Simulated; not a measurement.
# Blue phosphorene bilayer (AA') in a perpendicular field

Aim: how the blue phosphorene bilayer (AA') screens a field along its normal, and what the field does to its bands. A positive field points along +c.

Method: plane-wave DFT, PBE-D3(BJ), built-in PAW, in the first sound run; inputs show where later runs differ.

## Step 1: The starting structure

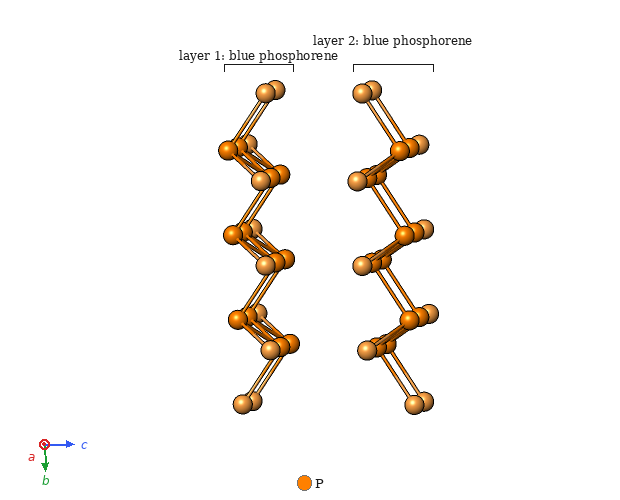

The cell as given, from the side, with the c axis across the page (phosphorus orange). 2×3×1 cells are drawn. Some periodic images of atoms are drawn too.

The cell holds 4 atoms: 4 P. Its edges and angles: a = 3.280 Å, b = 3.280 Å, c = 23.680 Å, α = 90.0°, β = 90.0°, γ = 120.0°. Regions: layer 1: blue phosphorene, 2 atoms (2 P); layer 2: blue phosphorene, 2 atoms (2 P). Vacuum lies along c.

## Step 2: Relaxing the slab

The starting cell is a guess, so the in-plane lattice and the atoms are relaxed first, with the slab cut off from its images along the normal. The program lengthens the vector along the normal by itself, so c and the volume that it reports differ from the typed ones.

input.yaml

```yaml
crystal:
  lattice:
    - [3.28, 0.0, 0.0]
    - [-1.64, 2.8405633244, 0.0]
    - [0.0, 0.0, 23.68]
  atoms:
    - { symbol: P, position: [0.6666666667, 0.3333333333, 0.3800675676] }
    - { symbol: P, position: [0.3333333333, 0.6666666667, 0.4324324324] }
    - { symbol: P, position: [0.3333333333, 0.6666666667, 0.5675675676] }
    - { symbol: P, position: [0.6666666667, 0.3333333333, 0.6199324324] }
  periodic: [true, true, false]
kpoints:
  mp_grid: { grid: [12, 12, 1] }
hamiltonian:
  xc: pbe
  dispersion: d3bj
scf:
  occupations: { method: fermi_dirac, width: 0.05 }
  convergence: { dr2_threshold: 1.0e-09 }
relax:
  f_tol: 0.004
  max_steps: 90
  cell: {}
output:
  write_potential: true
  write_density: true
  volumetric_format: npy
```

On the command line:

```
$ dft run input.yaml --threads 2 --pin off --max-ram 3072MiB --backend cpu --events-out ev --progress --plain --runs-dir out
```

Numbers of over 12 decimals in the logs are rounded to 6 here.

What it wrote:

```text
Warning: crystal.periodic: the lattice vector that does not repeat stood 0.000° off the slab's normal, 23.680 Å along it as the deck builds it. The run solves the slab on a vector along the normal, 35.160 Å long, with every atom where it was (on the deck's vector they left 18.00 Å outside them, and the widest stretch free of ions among them is 3.20 Å). A fractional position that the run reports is one of the run's ce [...]
Warning: relax.cell: scf.convergence.dr2_threshold = 1e-9 eV is looser than the 1.62692628103e-10 eV advised for a relaxation that steers and ends on the stress (1e-10 eV for each atom of the cell: 4, times the square of relax.cell.stress_2d_tol = 0.05 N/m over 15.7 Å (the atoms' height at the walk's start and 5 Å past either face), 3.189e-2 GPa, over a crystal's default 0.05). What an SCF threshold leaves in a stress goes as its square root, and in the free energy as the threshold itself, and one threshold admits the most on a small cell: [figures from the program's tests cut] Set scf.convergence.dr2_threshold to 1.62692628103e-10 eV or tighter. [rest of the remark cut]
crystal.periodic: the lattice vector that does not repeat stood 0.000° off the slab's normal, 23.680 Å along it as the deck builds it. The run solves the slab on a vector along the normal, 35.160 Å long, with every atom where it was (on the deck's vector they left 18.00 Å outside them, and the widest stretch free of ions among them is 3.20 Å). A fractional position that the run reports is one of the run's cell, which [...]
Engine: dft, aarch64-unknown-linux-gnu
Pseudopotentials: kind: paw
Pseudopotential: P, paw, valence charge 5, recommended cutoff 420 eV (normal), P.paw
Functional definition: PBE
  parameter kappa = 0.804
  parameter beta = 0.066725
  exchange = pbe_x(kappa = kappa, mu = beta*pi^2/3)
  correlation = pbe_c(beta = beta)
Crystal: 4 atoms, lattice volume = 327.587 Å³
Basis set: ecut = 420 eV, 6537 PW (Γ), exchange–correlation on 48×48×480 points (8 copies of the dense FFT grid, shifted against one another)
Bands: 14, of which v1, the nominal top of the filled ones, is band 10 counted from 1 (9 counted from 0)
Symmetry: 12 space group operations
Space group: P-6m2 (ITA 187), of the structure as read, at distance tolerance 6.9e-5 Å
k-points: 19 of 144 (time reversal used)
Non-local potential: P, projectors of the file, l = 0: 2, l = 1: 2, l = 2: 2
PAW form: soft (Blöchl's): semilocal exchange-correlation on the pseudo side does not see the compensation charge
PAW one-centre angular grid: P, 110 points (default); XC on 64 Gauss nodes
Initial density: superposition of atomic densities (neutral atoms: chi_scale 0, normalization atom), corrected by the library's trained network
Initial wavefunctions: pseudopotential atomic-orbital guess
Functional: x = pbe(κ = 0.804, μ = 0.219515), c = pbe(β = 0.066725)
SCF iter   1: F=—  HF=-3023.462983 eV  |F-HF|=—  |Δ(HF+E_count)|=         —  Δρ=1.46e-3  dr2=5.62e-2  ethr=1.77e-3  ⟨swp⟩=12.7  Hψ=2915  notcnv=0
preconditioner: auto → Resta (q_TF=auto, 1.712 Å⁻¹)  ε∞=2.1  [insulator: Δε(μ)=0.741 eV  Ē_g=8.738 eV  σ=0.050 eV  W_gap=1.00  n_scr=18 (ndim 8)  ℏωp=9.2 eV  f_vac=0.714  D(μ)=0.00/eV (n_scr^D=0)  ε∞_Penn≈2.1  vacuum switching on, ρ_ref=5.5e-3 e/Å³]
SCF iter   2: F=—  HF=-3023.461340 eV  |F-HF|=—  |Δ(HF+E_count)|=   1.64e-3  Δρ=1.68e-3  dr2=4.13e-2  ethr=2.81e-4  ⟨swp⟩=4.2  Hψ=693  notcnv=0
SCF iter   3: F=—  HF=-3023.456219 eV  |F-HF|=—  |Δ(HF+E_count)|=   5.12e-3  Δρ=6.08e-4  dr2=2.63e-3  ethr=2.07e-4  ⟨swp⟩=2.3  Hψ=431  notcnv=0
SCF iter   4: F=—  HF=-3023.456476 eV  |F-HF|=—  |Δ(HF+E_count)|=   2.58e-4  Δρ=1.69e-4  dr2=1.43e-4  ethr=1.31e-5  ⟨swp⟩=3.3  Hψ=579  notcnv=0
SCF iter   5: F=—  HF=-3023.456536 eV  |F-HF|=—  |Δ(HF+E_count)|=   5.96e-5  Δρ=4.51e-5  dr2=1.49e-5  ethr=7.14e-7  ⟨swp⟩=2.7  Hψ=514  notcnv=0
SCF iter   6: F=—  HF=-3023.456538 eV  |F-HF|=—  |Δ(HF+E_count)|=   1.61e-6  Δρ=8.99e-6  dr2=2.54e-7  ethr=7.47e-8  ⟨swp⟩=2.9  Hψ=532  notcnv=0
SCF iter   7: F=—  HF=-3023.456522 eV  |F-HF|=—  |Δ(HF+E_count)|=   1.58e-5  Δρ=1.41e-6  dr2=1.52e-8  ethr=1.27e-9  ⟨swp⟩=3.2  Hψ=589  notcnv=0
SCF iter   8: F=-3023.456522 eV  HF=-3023.456522 eV  |F-HF|=2.20e-10  |Δ(HF+E_count)|=   1.61e-8  Δρ=3.67e-7  dr2=8.14e-10  ethr=5.00e-12  ⟨swp⟩=10.5  Hψ=2553  notcnv=0
SCF 1 converged in 8 iterations: F = -3023.456522 eV  dr2 = 8.14e-10
  greatest PAW one-centre occupation: 0.821 electrons in one spin orbital (limit 2), on the P atom at site 2 (counted from 0), in its partial waves of l = 0
relax step   1: F+E_penalty+E_count = -3023.45652179 eV  Δ(F+E_penalty+E_count) = +0.000e0 eV  max|allowed force component| = 4.383e-1 eV/Å  Δτ_max = 0.0000 Å  P = -1.377 N/m  Ω = 327.587 Å³  fix = [c, alpha, beta]  reactions: c +0.000 N/m  (8 SCF iters, accepted)
Crystal: 4 atoms, lattice volume = 325.467 Å³
Basis set: ecut = 420 eV, 6489 PW (Γ), exchange–correlation on 48×48×480 points (8 copies of the dense FFT grid, shifted against one another)
Initial density: handed on by an earlier stage of this run
Initial wavefunctions: those handed on with the density
iter 1 solved again at ethr=4.93e-4 eV; its pass at ethr=3.10e-3 eV (dr2=9.87e-2 eV) is discarded
SCF iter   1: F=—  HF=-3023.580260 eV  |F-HF|=—  |Δ(HF+E_count)|=         —  Δρ=7.57e-3  dr2=9.96e-2  ethr=4.93e-4  ⟨swp⟩=1.8  Hψ=3184  notcnv=0
preconditioner: auto → Resta (q_TF=auto, 1.714 Å⁻¹)  ε∞=2.1  [insulator: Δε(μ)=1.213 eV  Ē_g=8.792 eV  σ=0.050 eV  W_gap=1.00  n_scr=18 (ndim 8)  ℏωp=9.2 eV  f_vac=0.697  D(μ)=0.00/eV (n_scr^D=0)  ε∞_Penn≈2.1  vacuum switching on, ρ_ref=5.6e-3 e/Å³]
SCF iter   2: F=—  HF=-3023.577081 eV  |F-HF|=—  |Δ(HF+E_count)|=   3.18e-3  Δρ=3.85e-3  dr2=2.93e-2  ethr=4.93e-4  ⟨swp⟩=2.5  Hψ=394  notcnv=0
SCF iter   3: F=—  HF=-3023.585243 eV  |F-HF|=—  |Δ(HF+E_count)|=   8.16e-3  Δρ=1.83e-3  dr2=5.85e-2  ethr=1.46e-4  ⟨swp⟩=3.5  Hψ=598  notcnv=0
SCF iter   4: F=—  HF=-3023.578144 eV  |F-HF|=—  |Δ(HF+E_count)|=   7.10e-3  Δρ=2.76e-4  dr2=5.41e-4  ethr=1.46e-4  ⟨swp⟩=2.7  Hψ=465  notcnv=0
SCF iter   5: F=—  HF=-3023.578272 eV  |F-HF|=—  |Δ(HF+E_count)|=   1.28e-4  Δρ=7.99e-5  dr2=1.76e-4  ethr=2.71e-6  ⟨swp⟩=3.2  Hψ=580  notcnv=0
SCF iter   6: F=—  HF=-3023.578249 eV  |F-HF|=—  |Δ(HF+E_count)|=   2.34e-5  Δρ=3.94e-5  dr2=4.74e-5  ethr=8.81e-7  ⟨swp⟩=2.0  Hψ=345  notcnv=0
SCF iter   7: F=—  HF=-3023.578242 eV  |F-HF|=—  |Δ(HF+E_count)|=   6.33e-6  Δρ=6.36e-6  dr2=2.54e-7  ethr=2.37e-7  ⟨swp⟩=2.7  Hψ=464  notcnv=0
SCF iter   8: F=—  HF=-3023.578230 eV  |F-HF|=—  |Δ(HF+E_count)|=   1.22e-5  Δρ=3.64e-6  dr2=3.44e-7  ethr=1.27e-9  ⟨swp⟩=3.6  Hψ=668  notcnv=0
[...]
SCF iter   2: F=—  HF=-3023.566571 eV  |F-HF|=—  |Δ(HF+E_count)|=   1.04e-2  Δρ=2.71e-3  dr2=1.91e-2  ethr=3.49e-4  ⟨swp⟩=2.8  Hψ=502  notcnv=0
SCF iter   3: F=—  HF=-3023.568727 eV  |F-HF|=—  |Δ(HF+E_count)|=   2.16e-3  Δρ=1.53e-3  dr2=3.27e-2  ethr=9.54e-5  ⟨swp⟩=3.3  Hψ=600  notcnv=0
SCF iter   4: F=—  HF=-3023.564990 eV  |F-HF|=—  |Δ(HF+E_count)|=   3.74e-3  Δρ=3.07e-4  dr2=2.34e-4  ethr=9.54e-5  ⟨swp⟩=2.2  Hψ=431  notcnv=0
SCF iter   5: F=—  HF=-3023.565086 eV  |F-HF|=—  |Δ(HF+E_count)|=   9.65e-5  Δρ=7.55e-5  dr2=3.93e-5  ethr=1.17e-6  ⟨swp⟩=3.4  Hψ=602  notcnv=0
SCF iter   6: F=—  HF=-3023.565079 eV  |F-HF|=—  |Δ(HF+E_count)|=   7.22e-6  Δρ=2.15e-5  dr2=3.37e-6  ethr=1.97e-7  ⟨swp⟩=2.7  Hψ=535  notcnv=0
SCF iter   7: F=—  HF=-3023.565074 eV  |F-HF|=—  |Δ(HF+E_count)|=   4.70e-6  Δρ=5.90e-6  dr2=1.90e-7  ethr=1.68e-8  ⟨swp⟩=2.8  Hψ=492  notcnv=0
SCF iter   8: F=—  HF=-3023.565059 eV  |F-HF|=—  |Δ(HF+E_count)|=   1.53e-5  Δρ=8.15e-7  dr2=3.00e-9  ethr=9.51e-10  ⟨swp⟩=3.1  Hψ=563  notcnv=0
SCF iter   9: F=-3023.565059 eV  HF=-3023.565059 eV  |F-HF|=2.47e-10  |Δ(HF+E_count)|=   1.96e-9  Δρ=1.87e-7  dr2=1.48e-10  ethr=5.00e-12  ⟨swp⟩=12.0  Hψ=2259  notcnv=0
SCF 3 converged in 9 iterations: F = -3023.565059 eV  dr2 = 1.48e-10
  greatest PAW one-centre occupation: 0.820 electrons in one spin orbital (limit 2), on the P atom at site 2 (counted from 0), in its partial waves of l = 0
relax step   3: F+E_penalty+E_count = -3023.56505909 eV  Δ(F+E_penalty+E_count) = +1.317e-2 eV  max|allowed force component| = 6.440e-1 eV/Å  Δτ_max = 0.1576 Å  P = +1.139 N/m  Ω = 315.072 Å³  energy of the carried Pulay correction = +4.071e-4 eV  fix = [c, alpha, beta]  (9 SCF iters, rejected (line search))
[...]
relax step   4: F+E_penalty+E_count = -3023.59439981 eV  Δ(F+E_penalty+E_count) = -1.617e-2 eV  max|allowed force component| = 1.099e-1 eV/Å  Δτ_max = 0.0770 Å  P = -0.232 N/m  Ω = 322.204 Å³  energy of the carried Pulay correction = +1.732e-4 eV  fix = [c, alpha, beta]  reactions: c +0.000 N/m  (8 SCF iters, accepted)
[...]
relax step   5: F+E_penalty+E_count = -3023.59995940 eV  Δ(F+E_penalty+E_count) = -5.560e-3 eV  max|allowed force component| = 1.417e-2 eV/Å  Δτ_max = 0.0798 Å  P = -0.048 N/m  Ω = 321.863 Å³  energy of the carried Pulay correction = +1.842e-4 eV  fix = [c, alpha, beta]  reactions: c +0.000 N/m  (8 SCF iters, accepted)
[...]
relax step   6: F+E_penalty+E_count = -3023.60015875 eV  Δ(F+E_penalty+E_count) = -1.993e-4 eV  max|allowed force component| = 6.237e-3 eV/Å  Δτ_max = 0.0175 Å  P = +0.075 N/m  Ω = 321.344 Å³  energy of the carried Pulay correction = +2.011e-4 eV  fix = [c, alpha, beta]  reactions: c +0.000 N/m  (7 SCF iters, accepted)
[...]
relax step   7: F+E_penalty+E_count = -3023.60017558 eV  Δ(F+E_penalty+E_count) = -1.683e-5 eV  max|allowed force component| = 2.190e-3 eV/Å  Δτ_max = 0.0033 Å  P = -0.015 N/m  Ω = 321.703 Å³  energy of the carried Pulay correction = +1.894e-4 eV  fix = [c, alpha, beta]  reactions: c +0.000 N/m  (7 SCF iters, accepted)
Initial wavefunctions: pseudopotential atomic-orbital guess (no wavefunctions were taken with the density)
iter 1 solved again at ethr=5.37e-7 eV; its pass at ethr=3.10e-3 eV (dr2=1.07e-4 eV) is discarded
SCF iter   1: F=—  HF=-3023.600043 eV  |F-HF|=—  |Δ(HF+E_count)|=         —  Δρ=6.19e-6  dr2=1.17e-8  ethr=5.37e-7  ⟨swp⟩=5.5  Hψ=4171  notcnv=0
eigensolver tolerance schedule: the retry pair's looser diagonalisation over-reported the residual by 9170.85 of it (diagonalisation noise at an unbounded share of the residual, at the tolerance the schedule requests for it); recorded, not acted on — ethr = c·dr2/N_el stays at c = 1.0e-1
preconditioner: auto → Resta (q_TF=auto, 1.717 Å⁻¹)  ε∞=2.1  [insulator: Δε(μ)=1.522 eV  Ē_g=8.817 eV  σ=0.050 eV  W_gap=1.00  n_scr=18 (ndim 8)  ℏωp=9.3 eV  f_vac=0.689  D(μ)=0.00/eV (n_scr^D=0)  ε∞_Penn≈2.1  vacuum switching on, ρ_ref=5.6e-3 e/Å³]
SCF iter   2: F=—  HF=-3023.600024 eV  |F-HF|=—  |Δ(HF+E_count)|=   1.84e-5  Δρ=3.19e-6  dr2=3.05e-9  ethr=5.85e-11  ⟨swp⟩=5.6  Hψ=1017  notcnv=0
SCF iter   3: F=—  HF=-3023.600024 eV  |F-HF|=—  |Δ(HF+E_count)|=   3.32e-8  Δρ=4.40e-7  dr2=1.06e-9  ethr=5.00e-12  ⟨swp⟩=15.1  Hψ=2565  notcnv=0
SCF iter   4: F=-3023.600024 eV  HF=-3023.600024 eV  |F-HF|=6.32e-10  |Δ(HF+E_count)|=  4.67e-10  Δρ=2.01e-7  dr2=7.07e-10  ethr=5.00e-12  ⟨swp⟩=9.6  Hψ=1796  notcnv=0
SCF 8 converged in 4 iterations: F = -3023.600024 eV  dr2 = 7.07e-10
relax step   8: F+E_penalty+E_count = -3023.60002446 eV  Δ(F+E_penalty+E_count) = +1.511e-4 eV  max|allowed force component| = 2.238e-3 eV/Å  Δτ_max = 0.0000 Å  P = -0.021 N/m  Ω = 321.703 Å³  fix = [c, alpha, beta]  reactions: c +0.000 N/m  stress off target by 2.06e-2 N/m on what of the cell is left free  SCF on the basis re-selected at this cell (its energy is not comparable with the rows above)  (4 SCF iters)
basis re-selected at this cell: Δ(F+E_penalty+E_count) = +1.511e-4 eV, ΔP = -0.006 N/m vs the last step (what re-selecting the basis moved, of the pressure what is left beyond the Pulay correction that the steps carried, after the strain that the cell walked since its last selection, with what the two solves' SCF thresholds leave and, on support functions, any second-order correction that the steps lacked; it is no m [...]
SCF converged after 4 iterations
Free energy (F): -3023.600024 eV
Harris-Foulkes:  -3023.600024 eV  (|F-HF|=6.32e-10)
Internal energy: -3023.600024 eV  (E = F + TS)
E sigma→0 (E₀):  -3023.600024 eV
Entropy (-TS):   -0.000000 eV (-0.000 meV/atom)
Fermi energy:    -5.093411 eV
--- Per-component energies (eV) ---
  E_band       = -228.138852
  E_kinetic    = 278.728845
  E_local      = -22837.538170  (includes V_loc(G=0)·N_el)
  E_nonlocal   = 136.111728
  E_hartree    = 11232.724449
  E_xc         = -244.265123
  E_vxc        = -240.708595  (∫ρ·V_xc dr)
  E_paw        = -2277.387644  (= ΣΔE_a)
  E_vpaw       = -30.179688  (= ΣTr[D̂ρ^β])
  E_aug_tail   = 0.000013  (compensation charges beyond the density's cutoff)
  E_ewald      = 10689.016883
  E_disp       = -0.991005  (pairwise vdW)
  E_smearing   = -0.000000  (= −TS)
  E_closure    = 0.000000  (closes the sum)
  Σ components = -3023.600024   (vs F -3023.600024, Δ=0.00e0)
--- Forces (eV/Å), atoms counted from 1 ---
  atom   1  P     -0.00000000     0.00000000    -0.00223806
  atom   2  P      0.00000000    -0.00000000     0.00179373
  atom   3  P      0.00000000    -0.00000000    -0.00179373
  atom   4  P     -0.00000000     0.00000000     0.00223806
  max |Σ_I F_I| component: 8.67e-19 eV/Å
--- 2D stress c σ (N/m, compression-positive) ---
       -0.020605      -0.000000       0.000000
        0.000000      -0.020605       0.000000
        0.000000       0.000000       0.000000
  P = ½ c Tr σ = -0.0206 N/m
--- Band table (eV; the first three rows and the last of 19) ---
  k-point 0: bands = [... 6 lower, -6.2057, -6.1955, -6.1955, -6.1745, -2.1871, -2.1871, -2.1784, -2.1576]
  k-point 1: bands = [... 6 lower, -7.0136, -6.4640, -6.4533, -6.1127, -2.5017, -2.4553, -1.8625, -1.8285]
  k-point 2: bands = [... 6 lower, -7.0183, -7.0069, -6.8240, -5.9699, -3.2117, -3.1277, -1.2227, -1.1697]
  k-point 18: bands = [... 6 lower, -8.1774, -7.9570, -7.8867, -7.6978, -4.2251, -3.9234, -1.0332, -0.9541]
  the weakly bound empty levels are not read free of the cell's end (no_gap_told)
--- Relaxed structure (7 steps of the walk, 6 accepted, 1 SCFs on fresh bases) ---
  F+E_penalty+E_count = -3023.60002446 eV   max|allowed force component| = 2.238e-3 eV/Å   (the final SCF, on the basis selected at the relaxed cell)
  cell:  # Å, volume = 321.7033 Å³
    - [3.250409, 0, 0.0]
    - [-1.625204, 2.814937, 0.0]
    - [0.0, 0.0, 35.159999996928]
  atoms:
    - { symbol: P, position: [0.666667, 0.333333, 0.245551] }
    - { symbol: P, position: [0.333333, 0.666667, 0.280994] }
    - { symbol: P, position: [0.333333, 0.666667, 0.392498] }
    - { symbol: P, position: [0.666667, 0.333333, 0.427941] }
```

The job ended after 35 s (2 threads of Arm Neoverse V2, shared host; peak memory 0.47 GiB).

Relaxation path:

```tsv
step	energy less that of the first step (eV)	largest force component (eV/Å)	volume (Å³)
1	0.0000	0.4383	327.59
2	-0.1217	0.0951	325.47
3	-0.1085	0.6440	315.07
4	-0.1379	0.1099	322.20
5	-0.1434	0.0142	321.86
6	-0.1436	0.0062	321.34
7	-0.1437	0.0022	321.70
8*	-0.1435	0.0022	321.70
```

Relaxation steps marked * repeat the geometry before them on a plane-wave basis chosen anew for their cell, so energy and pressure can jump there. Relaxation step 3 was tried and not accepted.

The run keeps the 12 symmetry operations that it works with, so distortions that break them were not tested.

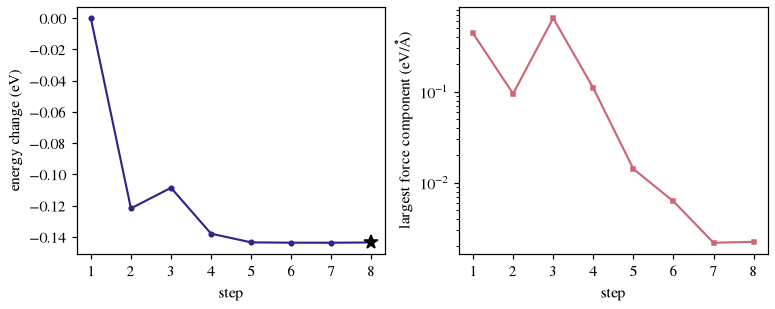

Energy and largest force along the relaxation. Stars mark steps on a basis chosen anew.

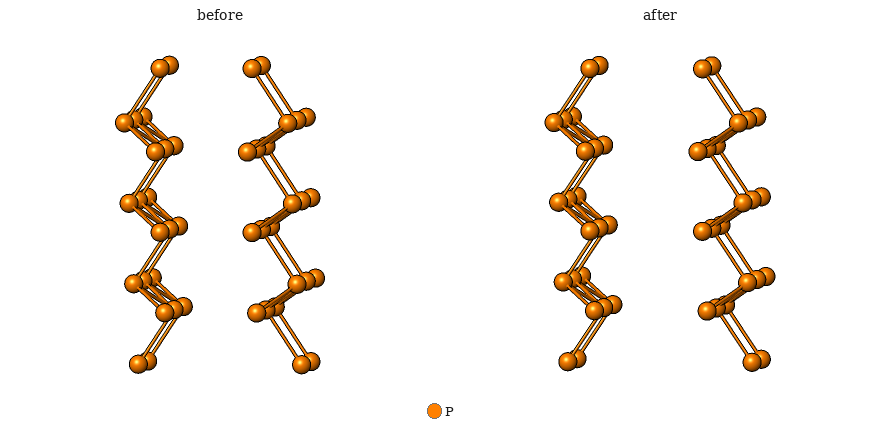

Before and after, at one scale.

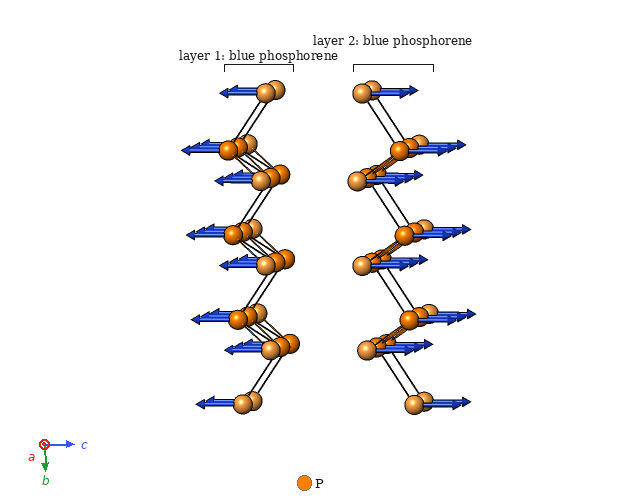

Displacements in the relaxation, exaggerated, measured against the changing cell; the longest in the cell stands for 0.37 Å. 2×3×1 cells are drawn. Some periodic images of atoms are drawn too.

```tsv
cell as run	before	after	change
a (Å)	3.280	3.250	-0.9 %
b (Å)	3.280	3.250	-0.9 %
```

The atoms that moved most (Å, along periodic axes as changes of fractional coordinates times the final cell, across vacuum about the mean position):

```tsv
atom	dx	dy	dz	length
P4	0.000	0.000	0.366	0.366
P1	0.000	0.000	-0.366	0.366
P2	0.000	0.000	-0.360	0.360
P3	0.000	0.000	0.360	0.360
```

Final coordinates:

```xyz
4
Lattice="3.2504 0.0000 0.0000 -1.6252 2.8149 0.0000 0.0000 0.0000 35.1600" Properties=species:S:1:pos:R:3
P     1.6252    0.9383    8.6336
P     0.0000    1.8766    9.8798
P     0.0000    1.8766   13.8002
P     1.6252    0.9383   15.0464
```

The lattice constant a goes from 3.280 to 3.250 Å.

[end of part 1 of 4]

[Logs are printed without paths, hosts, clocks, repeated set-up lines and the standing remarks that a program may print on its own settings, such as how far it seeks lower states.]

[Hosts, paths, dates, database ids (printed as entryN), source tags and the programs' standing remarks are cut or masked in the printed files.]

[Maps of the electrostatic potential energy from the program leave out the sawtooth potential of an applied field or a dipole correction, so their vacuum need not be flat; planar profiles and work functions include it.]
